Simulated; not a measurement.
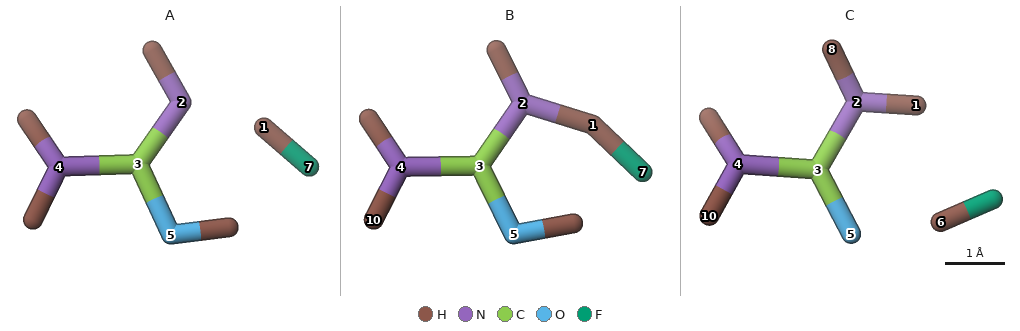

Three geometries of CH₅FN₂O: a saddle point and the two minima that it joins, in shuffled order. The picture is a stick view, seen face on. Sticks join atoms that are closer than about 1.2 times the sum of their covalent radii (a little more with hydrogen).

Stationary points at PBE0-D4/def2-TZVP, single-point energies with CCSD(T)/CBS, RPA@PBE, B97M-V, PBE-QIDH, SPW92 (LDA), wB97M-V (def2-TZVPP where no basis is named). The energies are electronic, without zero-point or thermal terms, and both ends are the minima reached downhill from the saddle, with any fragments still in contact. CCSD(T)/CBS stands for a frozen-core estimate: MP2 correlation extrapolated from def2-TZVPP and def2-QZVPP, CCSD(T) minus MP2 from the smaller set.

### Identify the saddle point and describe the reaction.

Frame B is the saddle point. From C over the saddle to A, bonds form: F–H (2.06 → 1.17 → 1.02 Å), H–O (1.53 → 1.03 → 0.99 Å). Bonds break: H–N (1.01 → 1.24 → 1.46 Å), F–H (0.97 → 1.47 → 1.72 Å). The saddle has one imaginary mode, 622i cm⁻¹. With CCSD(T)/CBS the barrier is 62.9 kJ/mol from C and 10.7 kJ/mol from A, and A lies 52.2 kJ/mol above C.

| level | barrier from C (kJ/mol) | barrier from A (kJ/mol) | A less C (kJ/mol) |
| --- | --- | --- | --- |
| CCSD(T)/CBS | 62.9 | 10.7 | 52.2 |
| RPA@PBE | 62.3 | 11.3 | 51.1 |
| B97M-V | 64.8 | 10.2 | 54.5 |
| PBE-QIDH | 60.4 | 7.5 | 52.9 |
| SPW92 (LDA) | 23.1 | −11.6 | 34.7 |
| wB97M-V | 60.6 | 8.6 | 52.1 |

Against CCSD(T)/CBS, RPA@PBE comes closest on the barrier from C (−0.6 kJ/mol) and SPW92 (LDA) misses most (−39.9 kJ/mol).

Timing: 18 of the runs behind this (inputs of 10 atoms) took 0.95 to 91 s of wall time each (median 4.9 s), on 4 threads (processor not recorded). For example: B97M-V/def2-TZVPP (3 runs), 5.5 to 6 s each; wB97M-V/def2-TZVPP (3 runs), 6 to 6.5 s each; PBE0-D4/def2-TZVP vibrational analysis (3 runs), 88 to 91 s each. This isn't a like-for-like benchmark. The program was a development build.
